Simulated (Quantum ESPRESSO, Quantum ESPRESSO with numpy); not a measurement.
## SiC (6H polytype, cell built by hand): Seebeck coefficient, 900 K against p-type doping, fitted and tested on a withheld row

System: SiC (6H polytype, cell built by hand), 6 Si and 6 C in the cell, space group P6_3mc. Cell as run: a = 3.079, b = 3.079, c = 15.105 Å, angles 90.0, 90.0, 120.0°, 12 atoms. From the study “SiC (6H polytype, cell built by hand): band edges, effective masses and transport”.

Method: DFT PBEsol, scalar-relativistic, plane waves, GBRV ultrasoft pseudopotentials (Quantum ESPRESSO 7.5). Settings shared by all rows: cutoff 45 Ry. Semilocal functionals usually give gaps that are too small, and light masses that are too light along with them. The cell was built by hand with ideal stacking and relaxed free-standing, without a substrate.

Mean of the diagonal.

Computed values, one withheld:

```
p-type doping (cm⁻³)  Seebeck coefficient, 900 K (μV/K)
            1.000e17                                  ?
            1.000e18                              739.3
            3.000e18                              644.7
            1.000e19                              541.1
            3.000e19                              446.9
            1.000e20                              345.0
            3.000e20                              255.3
            1.000e21                              167.6
```

**Question.** What Seebeck coefficient, 900 K should the row at p-type doping = 1.000e17 cm⁻³ hold? Fit a suitable law to the other rows.

**Law.** For a non-degenerate semiconductor the Seebeck coefficient moves by (k/e) ln 10 = 198 μV/K for each decade of carriers, a straight line in log10 n. Only rows with |S| over 200 μV/K (a picked bound, near the onset of degeneracy) and past any maximum of |S| are used. In symbols, S = c0 + c1 log10 n, with Seebeck coefficient, 900 K in μV/K.

**Fit.** Least squares on 6 rows: the means are 19.2385 for log10 n and 495.383 for the value; the sums about the means are Sxx = 4.34129 and Sxy = -850.122. So c1 = Sxy/Sxx = -195.822 and c0 = 495.383 − c1 × 19.2385 = 4262.71.

```
p-type doping (cm⁻³)  log10 n  computed     fit  computed − fit
            1.000e18       18     739.3  737.91            1.39
            3.000e18   18.477     644.7  644.51            0.19
            1.000e19       19     541.1  542.09           -0.99
            3.000e19   19.477     446.9  448.68           -1.78
            1.000e20       20     345.0  346.27           -1.27
            3.000e20   20.477     255.3  252.86            2.44
```

The slope is -196 μV/K a decade, 99 % of the non-degenerate 198.

**Prediction.** At p-type doping = 1.000e17 cm⁻³, log10 n = 17, so the law predicts 933.74 μV/K. The computed value is 935.8 μV/K, 2.06 above the prediction (0.2 % of it). The row lies beyond the fitted rows, so this is an extrapolation. The miss is 1.4 times the rms residual of the fit, 1.51.

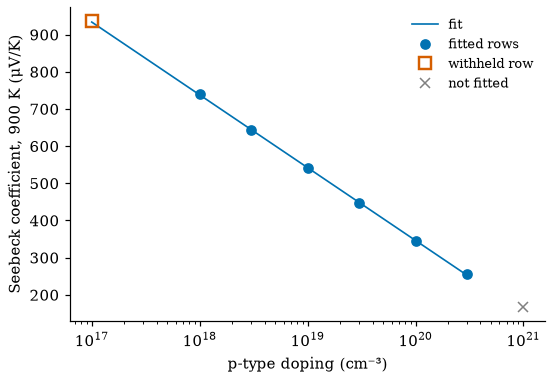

The rows, the fitted law and the withheld row.

Wall times in the study that this comes from, which may hold more runs than are used here (Quantum ESPRESSO's pw.x, PBEsol, SiC, 12 atoms, cutoff 45 Ry), all on 4 MPI ranks of Arm Neoverse V1, shared host:

| run | k-mesh | dense mesh | runs | wall time |
| --- | --- | --- | --- | --- |
| SCF | 6×6×2 | – | 1 | 14 s |
| cell relaxation | 9×9×2 | – | 1 | 1.9 min |
| SCF | 9×9×2 | – | 1 | 29 s |
| states at fixed density | 18×18×4 | 18×18×4 | 1 | 97 s |
| bands at fixed density | – | – | 4 | 15 to 98 s each |

Each time is that of one step. Some steps read the files of earlier runs, which need not all be listed here.

[Launcher and loader lines and one remark on files are left out of these logs.]

[Logs are printed without paths, hosts, clocks, repeated set-up lines and the standing remarks that a program may print on its own settings, such as how far it seeks lower states.]

[Hosts, paths, dates, database ids (printed as entryN), source tags and the programs' standing remarks are cut or masked in the printed files.]
